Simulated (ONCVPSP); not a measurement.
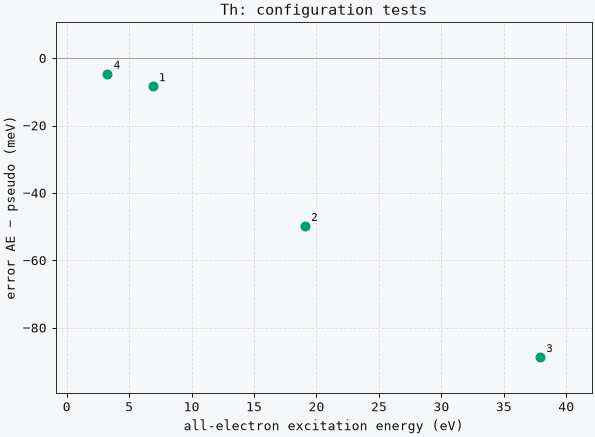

Fig. 1: Errors, all-electron minus pseudo, of the energies of valence configurations relative to the unpolarised reference 6s2 6p6 6d2 7s2. Points: 1 = 6s2 6p6 6d2 7s1; 2 = 6s2 6p6 6d2 7s0; 3 = 6s2 6p6 6d1 7s0; 4 = 6s2 6p6 6d2 7s1 7p1.

- Worst configuration: 6s2 6p6 6d1 7s0 (charge +3): the error is -89 meV on an all-electron energy of +37.89 eV relative to the reference, or 0.23 %.
- Configurations within 10 meV and within 50 meV: 2 and 3 of 4.
- Errors in meV: 6s2 6p6 6d2 7s1: -8.3; 6s2 6p6 6d2 7s0: -50; 6s2 6p6 6d1 7s0: -89; 6s2 6p6 6d2 7s1 7p1: -4.7.

## Run report: Th, pseudopotential generation

- system: thorium (Th, Z = 90), core [Xe] 4f14 5d10, reference valence 6s2 6p6 6d2 7s2, valence charge 12.
- method: ONCV potential, PBE, scalar-relativistic, made with ONCVPSP 4.0.1

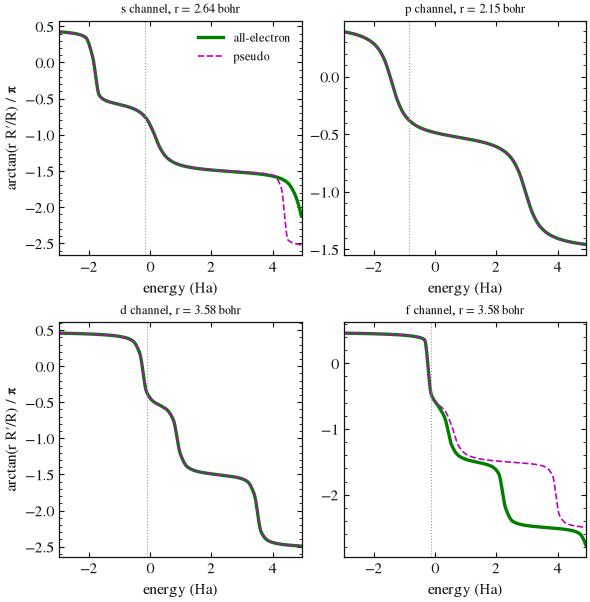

Fig. 2: Unwrapped phase arctan(r R′/R) in units of π against energy, all-electron (solid) and pseudo (dashed); the pseudo phase is matched to the all-electron one at the reference energy. Here R(r) is the radial function. A near-vertical step is a level narrower than the spacing of the points behind the curves. The dotted line marks the reference energy of the channel.

- First channel to depart above its reference energy: the f channel: its phase error passes 0.05 rad 0.2 Ha above its reference energy, against 3.5 Ha for d.
- Range over which the phases agree within 0.05 rad: s: up to about 3.8 Ha; p: over the whole range drawn; d: up to about 3.3 Ha; f: between about -0.2 and 0.0 Ha.
- Ghost states: Going away from the reference energies, the phases part by more than π/2 in: s at about 4.4 Ha (above its reference energy, pseudo phase lower, at the flagged ghost); f at about 2.2 Ha (above its reference energy, pseudo phase higher). Such a step is either a state that only one of the two atoms has or an ordinary level shifted in energy. The separate test gives: no bound ghost flagged; GHOST(+) flagged for s at 125.9 eV.

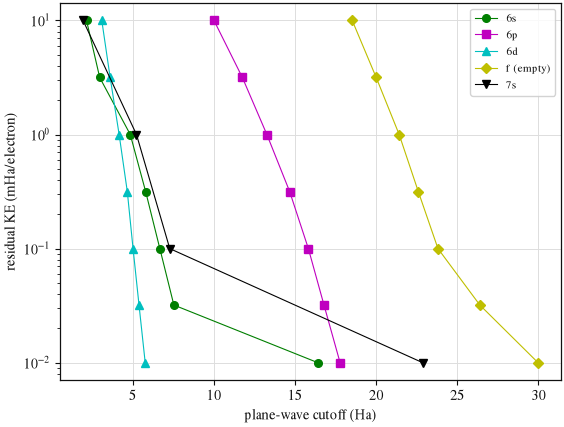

Fig. 3: Residual kinetic energy of the pseudo-waves (the first of each channel, and further valence shells) beyond the plane-wave cutoff, as the generator prints it.

- Cutoffs for the occupied states: 13 Ha for 1 mHa and 16 Ha for 0.1 mHa per electron. The first is set by 6p.
- Cutoffs for 1 mHa per electron: f (empty): 21 Ha; 6p: 13 Ha; 7s: 5.2 Ha; 6s: 4.9 Ha; 6d: 4.2 Ha.
- Hardest wave at 1 mHa per electron: f (empty), with rc = 3.52 bohr and qcut = 2.9 1/bohr. The optimisation minimises, but can't always remove, the kinetic energy above qcut²/2 = 4.2 Ha, and a larger rc would as a rule soften the wave at some cost in transferability.

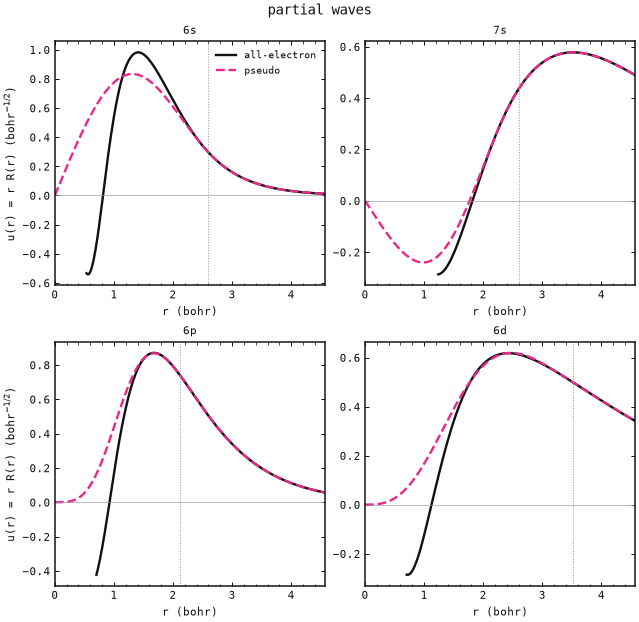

Fig. 4: Partial waves u(r) = r R(r), all-electron (solid) and pseudo (dashed). Dotted lines mark the matching radii. The innermost oscillations of some all-electron curves aren't drawn. Pseudo-waves: 6s has no node; 7s has a node at about 1.8 bohr; 6p has no node; 6d has no node. A node in 7s is expected, since a lower shell of the same l is also in the valence and the two must stay orthogonal.

These pictures come from the run below.

Input file:
```
# ATOM AND REFERENCE CONFIGURATION
# atsym  z   nc   nv     iexc    psfile
  Th 90.00   13    4        4      upf
#
#   n    l    f
    1    0    2.00
    2    0    2.00
    2    1    6.00
    3    0    2.00
    3    1    6.00
    3    2   10.00
    4    0    2.00
    4    1    6.00
    4    2   10.00
    4    3   14.00
    5    0    2.00
    5    1    6.00
    5    2   10.00
    6    0    2.00
    6    1    6.00
    6    2    2.00
    7    0    2.00
#
# PSEUDOPOTENTIAL AND OPTIMIZATION
# lmax
    3
#
#   l,   rc,      ep,       ncon, nbas, qcut
    0    2.60    0.00    3    8    3.90
    1    2.12    0.00    4    8    6.20
    2    3.52    0.00    3    7    3.50
    3    3.52    0.26    5    8    2.90
#
# LOCAL POTENTIAL
# lloc, lpopt,  rc(5),   dvloc0
    4    2    2.08    0.00
#
# VANDERBILT-KLEINMAN-BYLANDER PROJECTORs
# l, nproj, debl
    0    2    2.30
    1    2    2.90
    2    2    2.10
    3    1    3.20
#
# MODEL CORE CHARGE
# icmod, fcfact, rcfact
    3    2.00    1.75
#
# LOG DERIVATIVE ANALYSIS
# epsh1, epsh2, depsh
   -3.00    5.00    0.02
#
# OUTPUT GRID
# rlmax, drl
    6.00    0.01
#
# TEST CONFIGURATIONS
# ncnf
    4
# nvcnf
#   n    l    f
    4
    6    0    2.00
    6    1    6.00
    6    2    2.00
    7    0    1.00
#
    4
    6    0    2.00
    6    1    6.00
    6    2    2.00
    7    0    0.00
#
    4
    6    0    2.00
    6    1    6.00
    6    2    1.00
    7    0    0.00
#
    5
    6    0    2.00
    6    1    6.00
    6    2    2.00
    7    0    1.00
    7    1    1.00
#
```

Launched with:
```bash
oncvpsp.x < Th.dat > Th.out
```

Log (extracts):
```
ONCVPSP  (Optimized Norm-Conservinng Vanderbilt PSeudopotential)
scalar-relativistic version 4.0.1

#   n    l    f        energy (Ha)
    1    0    2.00    -4.0447726E+03
    2    0    2.00    -7.5002768E+02
    2    1    6.00    -6.2731186E+02
    3    0    2.00    -1.8798096E+02
    3    1    6.00    -1.5373640E+02
    3    2   10.00    -1.2311314E+02
    4    0    2.00    -4.7265239E+01
    4    1    6.00    -3.6074796E+01
    4    2   10.00    -2.4498755E+01
    4    3   14.00    -1.2105413E+01
    5    0    2.00    -1.0409848E+01
    5    1    6.00    -7.0031637E+00
    5    2   10.00    -3.3403573E+00
    6    0    2.00    -1.6863240E+00
    6    1    6.00    -8.5732192E-01
    6    2    2.00    -1.1335384E-01
    7    0    2.00    -1.6218863E-01

Reference configufation results
  iterations    23
  all-electron total energy (Ha)   -2.64476124D+04

Begin loop to  construct optimized pseudo wave functions
and semi-local pseudopoentials for all angular momenta

Calculating optimized projector #   1

 for l=   0

    Fraction of norm inside rc  0.972375
    Optimizing pswf for qcut=   3.90 a_B^-1,  ecut=   7.62 Ha
    Residual kinetic energy error=  2.11D-05 Ha

    Energy error per electron        Cutoff
         Ha          eV             Ha
         0.01000     0.27211        2.16
         0.00100     0.02721        4.86
         0.00010     0.00272        6.68
         0.00001     0.00027       16.41

Calculating optimized projector #   2

 for l=   0

    Fraction of norm inside rc  0.111059
    Optimizing pswf for qcut=   3.90 a_B^-1,  ecut=   7.62 Ha
    Residual kinetic energy error=  5.96D-05 Ha

    Energy error per electron        Cutoff
         Ha          eV             Ha
         0.01000     0.27211        1.95
         0.00100     0.02721        5.24
         0.00010     0.00272        7.29
         0.00001     0.00027       22.87

   Wellstate for l =  1  n =  8
     eigenvalue =   2.0427
     asymptotic potential =   2.5427
     half-point radius =  3.7701

Calculating optimized projector #   1

 for l=   1

    Fraction of norm inside rc  0.692691
    Optimizing pswf for qcut=   6.20 a_B^-1,  ecut=  19.24 Ha
    Residual kinetic energy error=  1.90D-06 Ha

    Energy error per electron        Cutoff
         Ha          eV             Ha
         0.01000     0.27211       10.01
         0.00100     0.02721       13.27
         0.00010     0.00272       15.83
         0.00001     0.00027       17.78

Calculating optimized projector #   2

 for l=   1

    Fraction of norm inside rc  0.118233
    Optimizing pswf for qcut=   6.20 a_B^-1,  ecut=  19.24 Ha
    Residual kinetic energy error=  2.06D-05 Ha

    Energy error per electron        Cutoff
         Ha          eV             Ha
         0.01000     0.27211       11.49
         0.00100     0.02721       15.27
         0.00010     0.00272       17.69
         0.00001     0.00027       21.60

   Wellstate for l =  2  n =  9
     eigenvalue =   1.9866
     asymptotic potential =   2.4866
     half-point radius =  6.0205

Calculating optimized projector #   1

 for l=   2

    Fraction of norm inside rc  0.684324
    Optimizing pswf for qcut=   3.51 a_B^-1,  ecut=   6.14 Ha
    Residual kinetic energy error=  3.40D-06 Ha

    Energy error per electron        Cutoff
         Ha          eV             Ha
         0.01000     0.27211        3.10
         0.00100     0.02721        4.17
         0.00010     0.00272        5.03
         0.00001     0.00027        5.78

Calculating optimized projector #   2

 for l=   2

    Fraction of norm inside rc  0.234292
    Optimizing pswf for qcut=   3.51 a_B^-1,  ecut=   6.14 Ha
    Residual kinetic energy error=  3.40D-04 Ha

    Energy error per electron        Cutoff
         Ha          eV             Ha
         0.01000     0.27211        4.31
         0.00100     0.02721        5.52
         0.00010     0.00272        9.91
         0.00001     0.00027       19.98

WARNING wellstate: localized bound state found for n= 5 l= 3
WARNING this state with energy -0.13981860
WARNING will be used for the first projector

Calculating optimized projector #   1

 for l=   3

    Fraction of norm inside rc  0.971000
    Optimizing pswf for qcut=   2.90 a_B^-1,  ecut=   4.21 Ha
    Residual kinetic energy error=  4.03D-01 Ha

    Energy error per electron        Cutoff
         Ha          eV             Ha
         0.01000     0.27211       18.53
         0.00100     0.02721       21.42
         0.00010     0.00272       23.81
         0.00001     0.00027       29.98

Construct Vanderbilt / Kleinmman-Bylander projectors

B matrix Hermiticity error, ll=   0
   1   2    1.4333E-04

  Orthonormal projector coefficients  3.1737E+00  5.4691E-01

B matrix Hermiticity error, ll=   1
   1   2   -3.4366E-04

  Orthonormal projector coefficients  4.4757E+00 -2.6944E-02

B matrix Hermiticity error, ll=   2
   1   2    8.8329E-05

  Orthonormal projector coefficients  1.5808E+00  4.0612E-01

Model core correction analysis
  based on d2Exc/dn_idn_j

d2excae - all-electron derivatives

   -2.454047D-02   -1.958809D-02   -5.621193D-03   -1.621668D-03
   -1.958805D-02   -2.108833D-02   -1.048571D-02   -3.033175D-03
   -5.621084D-03   -1.048564D-02   -1.595622D-02   -1.420361D-02
   -1.621489D-03   -3.032568D-03   -1.420137D-02   -2.079704D-02

d2excps - pseudofunction derivatives with no core correction

   -4.509733D-02   -2.227753D-02   -6.471745D-03   -4.136618D-03
   -2.227643D-02   -2.424129D-02   -1.115557D-02   -3.279056D-03
   -6.471605D-03   -1.115548D-02   -1.602710D-02   -1.434884D-02
   -4.139825D-03   -3.278455D-03   -1.434662D-02   -2.107772D-02

rms 2nd derivative error    5.374964E-03

rmatch, rhocmatch    1.3500    2.8865

Teter function model core charge with specified parameters

d2excps - pseudofunction derivatives with core correction

   -2.592548D-02   -1.587373D-02   -5.098890D-03   -2.380690D-03
   -1.587378D-02   -1.854964D-02   -9.492984D-03   -3.010690D-03
   -5.098795D-03   -9.492854D-03   -1.502777D-02   -1.407351D-02
   -2.380613D-03   -3.010194D-03   -1.407145D-02   -2.064950D-02

rms 2nd derivative error    1.591839E-03

Pseudoatom total energy  -36.374632

Diagnostic tests using Vanderbilt-Kleinman-Bylander pseudopotentials
  1 or more projectors used as specified by nproj input data

   l    rcore       rmatch      e in        delta e   norm test  slope test

   0   2.6068702   2.6860204  -1.6863240   0.0000154   1.0000928   1.0000901
   0   2.6068702   2.6860204  -0.1621886   0.0000086   1.0000759   0.9999790

   1   2.1271008   2.1916841  -0.8573219  -0.0000095   1.0000958   1.0000994
   1   2.1271008   2.1916841   2.0426781  -0.0000004   1.0002594   1.0002594

   2   3.5368482   3.6442346  -0.1133538  -0.0000040   1.0000158   0.9999881
   2   3.5368482   3.6442346   1.9866462  -0.0000118   1.0000880   1.0000880

   3   3.5368482   3.6442346  -0.1398186  -0.0000001   0.9999990   1.0000013

 Testing for bound ghosts
   n   l    E NL Schr. Eq   E Basis Diag.   E Cutoff

   1   0       -1.686309       -1.686322     39.05
   2   0       -0.162180       -0.153655     39.05

   2   1       -0.857331       -0.857283     66.90

   3   2       -0.113358       -0.113135     20.64

   4   3       -0.139819       -0.139623     23.80

 Testing for highly-localized positive-energy ghosts
       l    <radius>/rc     E Basis Diag.   E Cutoff

       0        0.785011        4.625507     39.05  WARNING - GHOST(+)

Test configuration 0

   n   l     f        eae           eps        diff
   1   0  2.0000-4044.77262417
   2   0  2.0000 -750.02767803
   2   1  6.0000 -627.31186251
   3   0  2.0000 -187.98095649
   3   1  6.0000 -153.73640366
   3   2 10.0000 -123.11313546
   4   0  2.0000  -47.26523905
   4   1  6.0000  -36.07479556
   4   2 10.0000  -24.49875477
   4   3 14.0000  -12.10541337
   5   0  2.0000  -10.40984848
   5   1  6.0000   -7.00316370
   5   2 10.0000   -3.34035729
   6   0  2.0000   -1.68632397   -1.68630853    1.54D-05
   6   1  6.0000   -0.85732192   -0.85733143   -9.51D-06
   6   2  2.0000   -0.11335384   -0.11335789   -4.05D-06
   7   0  2.0000   -0.16218863   -0.16218002    8.61D-06

    Total energies and differences
      AE_ref= -2.64476124D+04  AE_tst= -2.64476124D+04  dif=  0.00D+00
      PS_ref= -3.63746318D+01  PS_tst= -3.63746318D+01  dif=  2.84D-14
      PSP excitation error= -2.84D-14

Test configuration 1

   n   l     f        eae           eps        diff
   1   0  2.0000-4044.99569928
   2   0  2.0000 -750.24990932
   2   1  6.0000 -627.53409367
   3   0  2.0000 -188.20326406
   3   1  6.0000 -153.95871245
   3   2 10.0000 -123.33538833
   4   0  2.0000  -47.48758029
   4   1  6.0000  -36.29712088
   4   2 10.0000  -24.72105351
   4   3 14.0000  -12.32771647
   5   0  2.0000  -10.63197385
   5   1  6.0000   -7.22516764
   5   2 10.0000   -3.56201572
   6   0  2.0000   -1.90733958   -1.90963845   -2.30D-03
   6   1  6.0000   -1.07788458   -1.07787215    1.24D-05
   6   2  2.0000   -0.31794368   -0.31784878    9.49D-05
   7   0  1.0000   -0.34753966   -0.34812170   -5.82D-04

    Total energies and differences
      AE_ref= -2.64476124D+04  AE_tst= -2.64473593D+04  dif=  2.53D-01
      PS_ref= -3.63746318D+01  PS_tst= -3.61212538D+01  dif=  2.53D-01
      PSP excitation error= -3.06D-04

Test configuration 2

   n   l     f        eae           eps        diff
   1   0  2.0000-4045.25366656
   2   0  2.0000 -750.50681002
   2   1  6.0000 -627.79098846
   3   0  2.0000 -188.46018540
   3   1  6.0000 -154.21563114
   3   2 10.0000 -123.59225169
   4   0  2.0000  -47.74443584
   4   1  6.0000  -36.55393882
   4   2 10.0000  -24.97782733
   4   3 14.0000  -12.58449055
   5   0  2.0000  -10.88823896
   5   1  6.0000   -7.48116931
   5   2 10.0000   -3.81739621
   6   0  2.0000   -2.16075220   -2.16695781   -6.21D-03
   6   1  6.0000   -1.32890912   -1.32951195   -6.03D-04
   6   2  2.0000   -0.54738797   -0.54793216   -5.44D-04

    Total energies and differences
      AE_ref= -2.64476124D+04  AE_tst= -2.64469116D+04  dif=  7.01D-01
      PS_ref= -3.63746318D+01  PS_tst= -3.56720123D+01  dif=  7.03D-01
      PSP excitation error= -1.83D-03

Test configuration 3

   n   l     f        eae           eps        diff
   1   0  2.0000-4045.61028006
   2   0  2.0000 -750.86517096
   2   1  6.0000 -628.14930895
   3   0  2.0000 -188.81771524
   3   1  6.0000 -154.57312420
   3   2 10.0000 -123.94999078
   4   0  2.0000  -48.10096876
   4   1  6.0000  -36.91035753
   4   2 10.0000  -25.33421126
   4   3 14.0000  -12.94081823
   5   0  2.0000  -11.24251011
   5   1  6.0000   -7.83476272
   5   2 10.0000   -4.17006466
   6   0  2.0000   -2.50558719   -2.51118719   -5.60D-03
   6   1  6.0000   -1.66203459   -1.66358504   -1.55D-03
   6   2  1.0000   -0.84059150   -0.84303155   -2.44D-03

    Total energies and differences
      AE_ref= -2.64476124D+04  AE_tst= -2.64462200D+04  dif=  1.39D+00
      PS_ref= -3.63746318D+01  PS_tst= -3.49790146D+01  dif=  1.40D+00
      PSP excitation error= -3.26D-03

Test configuration 4

   n   l     f        eae           eps        diff
   1   0  2.0000-4044.82216153
   2   0  2.0000 -750.07687384
   2   1  6.0000 -627.36102880
   3   0  2.0000 -188.03030353
   3   1  6.0000 -153.78574792
   3   2 10.0000 -123.16245190
   4   0  2.0000  -47.31464726
   4   1  6.0000  -36.12419267
   4   2 10.0000  -24.54813786
   4   3 14.0000  -12.15480353
   5   0  2.0000  -10.45915760
   5   1  6.0000   -7.05237189
   5   2 10.0000   -3.38934028
   6   0  2.0000   -1.73518005   -1.73714803   -1.97D-03
   6   1  6.0000   -0.90534685   -0.90524649    1.00D-04
   6   2  2.0000   -0.15105667   -0.15095590    1.01D-04
   7   0  1.0000   -0.19143094   -0.19180023   -3.69D-04
   7   1  1.0000   -0.06830533   -0.06830296    2.37D-06

    Total energies and differences
      AE_ref= -2.64476124D+04  AE_tst= -2.64474926D+04  dif=  1.20D-01
      PS_ref= -3.63746318D+01  PS_tst= -3.62547363D+01  dif=  1.20D-01
      PSP excitation error= -1.71D-04
```

Summary:

- outcome: generated
- cutoffs needed: 13 Ha and 16 Ha (the cutoffs at which the residual kinetic energy of the hardest occupied pseudo-wave falls to 1 and 0.1 mHa per electron); the channels without a valence shell are harder: f needs 21 Ha for 1 mHa
- ghost test: no bound ghost flagged; GHOST(+) flagged for s at 125.9 eV
- largest excitation error: -89 meV (all-electron minus pseudo) for 6s2 6p6 6d1 7s0, out of 4 test configurations
- rms error of d²Exc/dni dnj: 5.37 mHa without and 1.59 mHa with the model core
- range over which the phases arctan(r R′/R) at the test radius agree within 0.05 rad (a looser test near the poles than one of phase shifts): s: up to about 3.8 Ha; p: over the whole range computed; d: up to about 3.3 Ha; f: between about -0.2 and 0.0 Ha
- hardware: 1 CPU thread, shared host
- wall time: 5.9 s

Remarks:

Warnings of the program, in the generation or the tests: wellstate: localized bound state found for n= 5 l= 3.
